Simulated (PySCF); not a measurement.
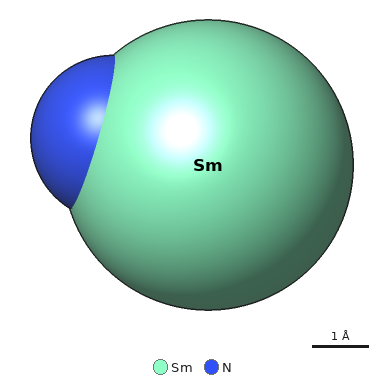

A diatomic species, drawn at its PBEsol/x2c-TZVPall (UKS) bond length. Charge 0, sextet. Singly occupied orbitals: π↑↑ φ↑↑ δ↑. Program: PySCF 2.14.0; spin-free X2C-1e, Gaussian nucleus.

Give the equilibrium distance, the harmonic wavenumber and the dissociation energy to ground-configuration atoms with M06/x2c-TZVPall (UKS); PBEsol/x2c-TZVPall (UKS).

The species is SmN.

| level | r_e (Å) | ω_e (cm⁻¹) | D_e (eV) |
| --- | --- | --- | --- |
| M06/x2c-TZVPall (UKS) | 1.754 | 807 | 2.27 |
| PBEsol/x2c-TZVPall (UKS) | 1.770 | 792 | 4.08 |

The determinant isn't a pure spin state (⟨S²⟩ up to 9.09).
